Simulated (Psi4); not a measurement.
# BLYP/6-31G(d) (spherical functions) run of Si5H12 (SMILES [SiH3][Si]([SiH3])([SiH3])[SiH3])

Aim: the vertical ionisation energy of Si5H12 at BLYP/6-31G* (spherical functions), from 2 runs. 

The calculation is run with Psi4 1.11.

3 further runs of the same task are left out: 3 set aside as unsound or not needed.

## (1) Starting point

Si5H12: 17 atoms, total charge 0, spin state singlet. SMILES: `[SiH3][Si]([SiH3])([SiH3])[SiH3]`. Geometry: relaxed at PBE0-D4/def2-TZVP.

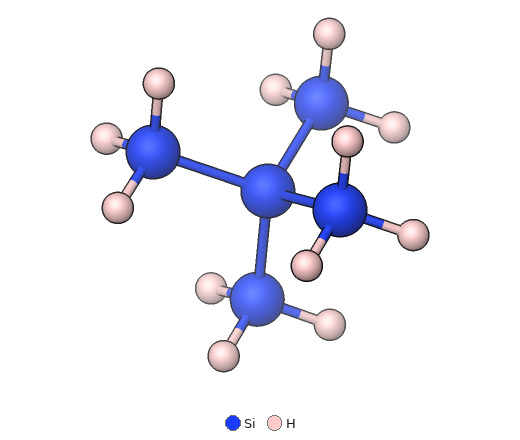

The structure, seen from a chosen angle (silicon blue, hydrogen pink).

## (2) A single-point energy at BLYP/6-31G(d) (spherical functions)

Contents of run.py:

```python
import psi4

psi4.set_memory('1600 MB')
psi4.set_num_threads(1)
psi4.core.set_output_file('output.dat', False)

mol = psi4.geometry("""
0 1
Si    -0.373100     1.166600    -1.986100
Si    -0.001900    -0.001100     0.002500
Si     2.215500     0.293800     0.674300
Si    -0.416100    -2.274200    -0.339800
Si    -1.431100     0.812800     1.661200
H     -0.119200     2.618800    -1.784800
H      0.535400     0.667300    -3.053500
H     -1.780200     0.986300    -2.434900
H      2.471100    -0.440400     1.942900
H      2.498300     1.738000     0.893800
H      3.142700    -0.220400    -0.369500
H     -0.165900    -3.037900     0.912300
H      0.474100    -2.804800    -1.407600
H     -1.830700    -2.482700    -0.751100
H     -2.850200     0.623200     1.256500
H     -1.199600     0.090200     2.941100
H     -1.188300     2.264000     1.882700
units angstrom
symmetry c1
no_reorient
no_com
""")

psi4.set_options({
    'basis': '6-31G*',
    'puream': True,
    'e_convergence': 1e-09,
    'd_convergence': 1e-08,
    'scf_type': 'pk',
    'dft_radial_points': 99,
    'dft_spherical_points': 590,
})

e_tot, wfn = psi4.energy('blyp', molecule=mol, return_wfn=True)
psi4.oeprop(wfn, 'LOWDIN_CHARGES', 'MULLIKEN_CHARGES', 'MAYER_INDICES', title='BLYP')
print('E =', round(e_tot, 9))
for k, v in sorted(psi4.core.scalar_variables().items()):
    print(f'{k:45s} {v:18.10f}')
```

Launch:

```console
$ python run.py
```

output.dat:

```text
[...]
  Running in c1 symmetry.
[...]
  Nuclear repulsion =  497.685304239460038
[...]
  Multiplicity = 1
[...]
  Nalpha       = 41
  Nbeta        = 41
[...]
    Number of basis functions: 114
[...]
   @RKS iter   1: -1454.29914707408898   -5.10048e-01   3.92493e-03 DIIS/ADIIS
[...]
   @RKS iter  10: -1454.50111223692352   -1.36424e-12   4.78833e-10 DIIS
[...]
  @RKS Final Energy: -1454.50111223692352
   => Energetics <=
    Nuclear Repulsion Energy =            497.6853042394600379
    One-Electron Energy =               -3006.2165182163439567
    Two-Electron Energy =                1163.0036326814852146
    DFT Exchange-Correlation Energy =    -108.9735309415248281
    Empirical Dispersion Energy =           0.0000000000000000
    VV10 Nonlocal Energy =                  0.0000000000000000
    Total Energy =                      -1454.5011122369235181
[...]
 Multipole Moments:
 ------------------------------------------------------------------------------------
     Multipole            Electronic (a.u.)      Nuclear  (a.u.)        Total (a.u.)
 ------------------------------------------------------------------------------------
 L = 1.  Multiply by 2.5417464519 to convert [e a0] to [Debye]
 Dipole X            :          0.2003939           -0.2008779           -0.0004840
 Dipole Y            :          0.0515434           -0.0525344           -0.0009910
 Dipole Z            :         -0.3725784            0.3728430            0.0002645
 Magnitude           :                                                    0.0011342
[...]
  Mulliken Charges: (a.u.)
   Center  Symbol    Alpha    Beta     Spin     Total
       1    SI     6.92719  6.92719  0.00000  0.14561
       2    SI     7.07370  7.07370  0.00000 -0.14739
       3    SI     6.92721  6.92721  0.00000  0.14557
       4    SI     6.92715  6.92715  0.00000  0.14571
       5    SI     6.92717  6.92717  0.00000  0.14565
       6     H     0.51811  0.51811  0.00000 -0.03623
       7     H     0.51812  0.51812  0.00000 -0.03624
       8     H     0.51817  0.51817  0.00000 -0.03634
       9     H     0.51809  0.51809  0.00000 -0.03619
      10     H     0.51817  0.51817  0.00000 -0.03634
      11     H     0.51814  0.51814  0.00000 -0.03628
[...]
```

The script printed:

```text
E = -1454.501112237
CURRENT ENERGY                                  -1454.5011122369
CURRENT REFERENCE ENERGY                        -1454.5011122369
DD SOLVATION ENERGY                                 0.0000000000
DFT FUNCTIONAL TOTAL ENERGY                     -1454.5011122369
DFT TOTAL ENERGY                                -1454.5011122369
DFT VV10 ENERGY                                     0.0000000000
DFT XC ENERGY                                    -108.9735309415
GRID ELECTRONS ALPHA                               41.0000008957
GRID ELECTRONS BETA                                41.0000008957
GRID ELECTRONS TOTAL                               82.0000017915
NUCLEAR REPULSION ENERGY                          497.6853042395
ONE-ELECTRON ENERGY                             -3006.2165182163
PCM POLARIZATION ENERGY                             0.0000000000
PE ENERGY                                           0.0000000000
SCF ITERATION ENERGY                            -1454.5011122369
SCF ITERATIONS                                     10.0000000000
SCF TOTAL ENERGY                                -1454.5011122369
TWO-ELECTRON ENERGY                              1163.0036326815
XC GRID RADIAL POINTS                              99.0000000000
XC GRID SPHERICAL POINTS                          590.0000000000
XC GRID TOTAL POINTS                           928651.0000000000
```

It took 32 s on 1 thread of Intel Xeon 6975P-C (Granite Rapids), shared host; peak memory 0.72 GiB.

## (3) The doublet cation at the same level

Contents of input.in:

```
memory 1600 MB

molecule {
  1 2
  Si
  Si 1 R2
  Si 2 R3 1 A3
  Si 2 R4 3 A4 1 D4
  Si 2 R5 3 A5 1 D5
  H 1 R6 2 A6 3 D6
  H 1 R7 6 A7 2 D7
  H 1 R8 6 A8 7 D8
  H 3 R9 2 A9 4 D9
  H 3 R10 9 A10 2 D10
  H 3 R11 9 A11 10 D11
  H 4 R12 2 A12 3 D12
  H 4 R13 12 A13 2 D13
  H 4 R14 12 A14 13 D14
  H 5 R15 2 A15 3 D15
  H 5 R16 15 A16 2 D16
  H 5 R17 15 A17 16 D17

  R2 = 2.335775
  R3 = 2.335625
  A3 = 109.42876
  R4 = 2.335747
  A4 = 109.47417
  D4 = 119.99296
  R5 = 2.335879
  A5 = 109.42884
  D5 = -119.93294
  R6 = 1.487909
  A6 = 110.21977
  D6 = -60.25041
  R7 = 1.487957
  A7 = 108.68535
  D7 = -120.91383
  R8 = 1.487905
  A8 = 108.69026
  D8 = -118.12726
  R9 = 1.48786
  A9 = 110.24494
  D9 = -60.15717
  R10 = 1.487908
  A10 = 108.69502
  D10 = 120.89625
  R11 = 1.487824
  A11 = 108.69766
  D11 = 118.1465
  R12 = 1.487815
  A12 = 110.26631
  D12 = 59.23622
  R13 = 1.488015
  A13 = 108.67932
  D13 = 120.9494
  R14 = 1.487862
  A14 = 108.69894
  D14 = 118.13449
  R15 = 1.487809
  A15 = 110.24493
  D15 = -179.51956
  R16 = 1.487914
  A16 = 108.69293
  D16 = -120.96878
  R17 = 1.48795
  A17 = 108.68846
  D17 = -118.11915
  symmetry c1
  no_reorient
  no_com
}

set {
  basis                6-31G*
  reference            uks
  puream               true
  e_convergence        1e-09
  d_convergence        1e-08
  scf_type             pk
  dft_radial_points    99
  dft_spherical_points 590
  maxiter              100
}

energy_value, wavefunction = energy('blyp', return_wfn=True)
oeprop(wavefunction, 'MAYER_INDICES', 'WIBERG_LOWDIN_INDICES', 'QUADRUPOLE')
```

Launch:

```console
$ psi4 input.in input.out -n 1
```

input.out:

```text
[...]
  Running in c1 symmetry.
[...]
  Nuclear repulsion =  497.685284051242490
[...]
  Multiplicity = 2
[...]
  Nalpha       = 41
  Nbeta        = 40
[...]
    Number of basis functions: 114
[...]
   @UKS iter   1: -1454.05293544214601   -2.63837e-01   2.99831e-03 DIIS/ADIIS
[...]
   @UKS iter  28: -1454.16927980342348    4.54747e-13   7.34571e-09 DIIS
[...]
   @S^2 Observed:                7.517051627E-01
[...]
    Orbital Energies [Eh]
    ---------------------
    Alpha Occupied:
       1A    -65.659084     2A    -65.637921     3A    -65.637914
       4A    -65.637903     5A    -65.637882     6A     -5.246342
       7A     -5.225554     8A     -5.225543     9A     -5.225528
      10A     -5.225486    11A     -3.668577    12A     -3.662848
      13A     -3.662848    14A     -3.645899    15A     -3.645876
      16A     -3.645866    17A     -3.645843    18A     -3.642576
      19A     -3.642564    20A     -3.642558    21A     -3.642537
      22A     -3.642525    23A     -3.642517    24A     -3.642508
      25A     -3.642488    26A     -0.717721    27A     -0.649439
      28A     -0.647876    29A     -0.647848    30A     -0.569398
      31A     -0.486513    32A     -0.486457    33A     -0.483242
      34A     -0.474796    35A     -0.470092    36A     -0.467349
[...]
  @UKS Final Energy: -1454.16927980342348
   => Energetics <=
    Nuclear Repulsion Energy =            497.6852840512424905
    One-Electron Energy =               -2991.9242681688806442
    Two-Electron Energy =                1148.7462741341705623
    DFT Exchange-Correlation Energy =    -108.6765698199557875
    Empirical Dispersion Energy =           0.0000000000000000
    VV10 Nonlocal Energy =                  0.0000000000000000
    Total Energy =                      -1454.1692798034234784
[...]
 Multipole Moments:
 ------------------------------------------------------------------------------------
     Multipole            Electronic (a.u.)      Nuclear  (a.u.)        Total (a.u.)
 ------------------------------------------------------------------------------------
 L = 1.  Multiply by 2.5417464519 to convert [e a0] to [Debye]
 Dipole X            :         -0.0039063            0.0032915           -0.0006149
 Dipole Y            :          0.0056304           -0.0047055            0.0009249
 Dipole Z            :          0.0032181           -0.0032082            0.0000100
 Magnitude           :                                                    0.0011107
 L = 2.  Multiply by 1.3450342976 to convert [e a0^2] to [Debye ang]
 Quadrupole XX       :       -552.2349687          508.0810475          -44.1539212
 Quadrupole XY       :          0.1392542           -0.1391167            0.0001375
[...]
```

Run time: 1.7 min. Hardware: 1 thread of Intel Xeon 6975P-C (Granite Rapids), shared host; peak memory 0.73 GiB.

## (4) Outcome

At BLYP/6-31G* (spherical functions):

| quantity | value |
| --- | --- |
| singlet Si5H12: total energy | -1454.50111 Eh |
| singlet Si5H12: dipole moment | 0.00 D |
| singlet Si5H12: HOMO energy | -6.69 eV |
| singlet Si5H12: LUMO energy | -0.51 eV |
| singlet Si5H12: HOMO–LUMO gap | 6.18 eV |
| doublet cation: total energy | -1454.16928 Eh |
| doublet cation: HOMO energy (highest over α and β) | -11.40 eV |
| doublet cation: LUMO energy (lowest over α and β) | -11.35 eV |
| doublet cation: ⟨S²⟩ | 0.752 |
| vertical ionisation energy (to the doublet cation) | 9.030 eV |

What this shows: The vertical ionisation energy comes to 9.03 eV (871 kJ/mol). −ε(HOMO) before ionisation, 6.69 eV, is 2.34 eV below this ionisation energy. Mulliken charges (singlet Si5H12) run from -0.15 on Si2 to +0.15 on Si4; they depend strongly on the basis.
